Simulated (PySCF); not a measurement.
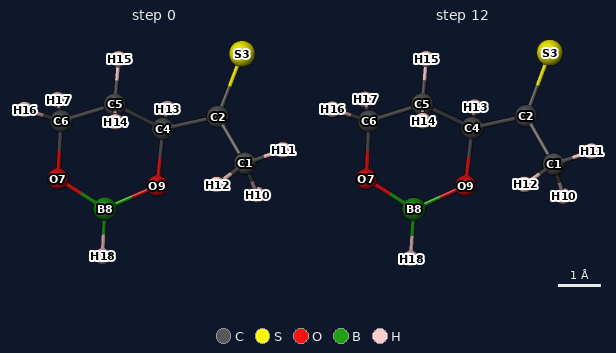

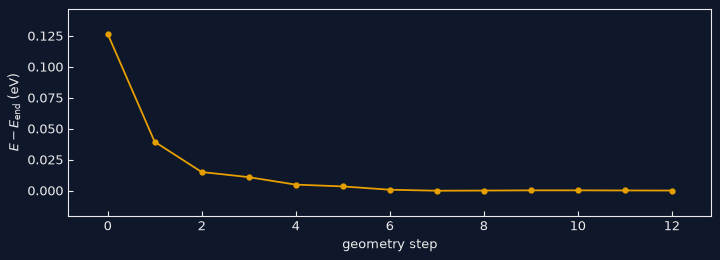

First and last geometry of a relaxation of C₅H₉BO₂S, with the history of the run. The picture is a ball-and-stick view, seen from a free direction.

The start comes from GFN2-xTB. Its atoms were then displaced at random by about 0.01 Å.

All numbers below come from PySCF 2.14.0, density-fitted response routines, PBE0-D3(BJ)/def2-SVP geometry optimisation, gas phase. 

What do the curves and the structures tell?

It converged. Over 12 geometry steps the energy falls by 0.127 eV. H18 moves most after the best rigid fit: 0.056 Å. Largest moves by element: H 0.056 Å, C 0.040 Å, S 0.029 Å, B 0.026 Å, O 0.019 Å. Near-neighbour distances that change, for instance: B8–H18 1.155 → 1.205 Å, C1–C2 1.450 → 1.488 Å, C2–C4 1.542 → 1.515 Å, C4–O9 1.389 → 1.414 Å. Among the angles between lasting bonds that change: C5–C4–H13 111.2° → 108.8°, H10–C1–H11 108.4° → 110.7°, C2–C4–H13 105.0° → 107.1°. The run took 5.8 min on 1 thread of Arm Neoverse N1, on a shared host.
